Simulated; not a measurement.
# CaGeO3: the cost of one run

Program: an electronic-structure code. Level of theory: DFT PBE, scalar-relativistic, plane waves, PAW. These are calculated values, not measurements.

## 1. The starting structure

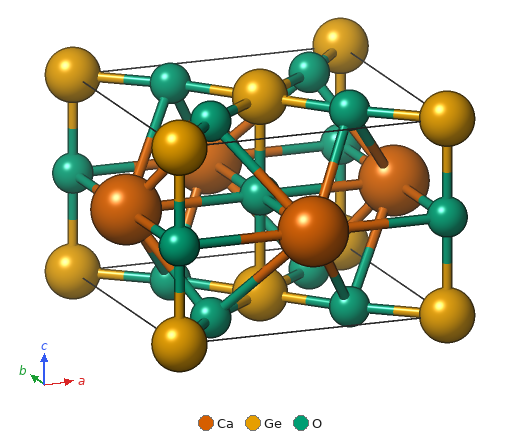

Start, viewed slightly off an axis; calcium orange, germanium amber, oxygen teal. Atoms on the faces are drawn again on the opposite ones.

Coordinates:

```cif
data_structure
_symmetry_space_group_name_H-M 'P4/mbm'
_symmetry_Int_Tables_number 127
_cell_length_a 5.4296
_cell_length_b 5.4296
_cell_length_c 3.8480
_cell_angle_alpha 90.000
_cell_angle_beta 90.000
_cell_angle_gamma 90.000
_cell_volume 113.44
loop_
_atom_site_label
_atom_site_type_symbol
_atom_site_symmetry_multiplicity
_atom_site_Wyckoff_symbol
_atom_site_fract_x
_atom_site_fract_y
_atom_site_fract_z
_atom_site_occupancy
Ca1 Ca 2 c 0.00000 0.50000 0.50000 1
Ge1 Ge 2 a 0.00000 0.00000 0.00000 1
O1 O 2 b 0.00000 0.00000 0.50000 1
O2 O 4 g 0.27410 0.77410 0.00000 1
```

This is candidate A: NaTaO3 type (P4/mbm, No. 127).

(A quick probe on a coarse mesh, which set the mesh and smearing, is not shown.)

## 3. Coarse relaxation (candidate A)

input.yaml

```yaml
crystal:
  lattice:
    - [5.4296017379, 0.0, 0.0]
    - [0.0, 5.4296017379, 0.0]
    - [0.0, 0.0, 3.8479610897]
  atoms:
    - { symbol: Ca, position: [0.0, 0.5, 0.5] }
    - { symbol: Ca, position: [0.5, 0.0, 0.5] }
    - { symbol: Ge, position: [0.0, 0.0, 0.0] }
    - { symbol: Ge, position: [0.5, 0.5, 0.0] }
    - { symbol: O, position: [0.0, 0.0, 0.5] }
    - { symbol: O, position: [0.5, 0.5, 0.5] }
    - { symbol: O, position: [0.2741, 0.7741, 0.0] }
    - { symbol: O, position: [0.2259, 0.2741, 0.0] }
    - { symbol: O, position: [0.7259, 0.2259, 0.0] }
    - { symbol: O, position: [0.7741, 0.7259, 0.0] }
basis:
  ecutwfc: 420
kpoints:
  mp_grid: { grid: [4, 4, 4] }
hamiltonian:
  xc: pbe
scf:
  occupations: { method: gaussian, width: 0.1 }
  lower_state_search: "off"
output:
  forces: true
  stress: true
  eigenvalues: true
relax:
  adjacent_minimum: "off"
  f_tol: 0.04
  max_steps: 70
  cell: { stress_tol: 0.4 }
```

On the command line:

```console
$ dft run input.yaml --threads 1 --pin off --max-ram 2560MiB --backend cpu --events-out ev --progress --plain --runs-dir out
```

**Question.** How long does this run take on 1 thread of Arm Neoverse V2, shared host, and how much memory does it need?

About 49 s, with a peak of 0.41 GiB.
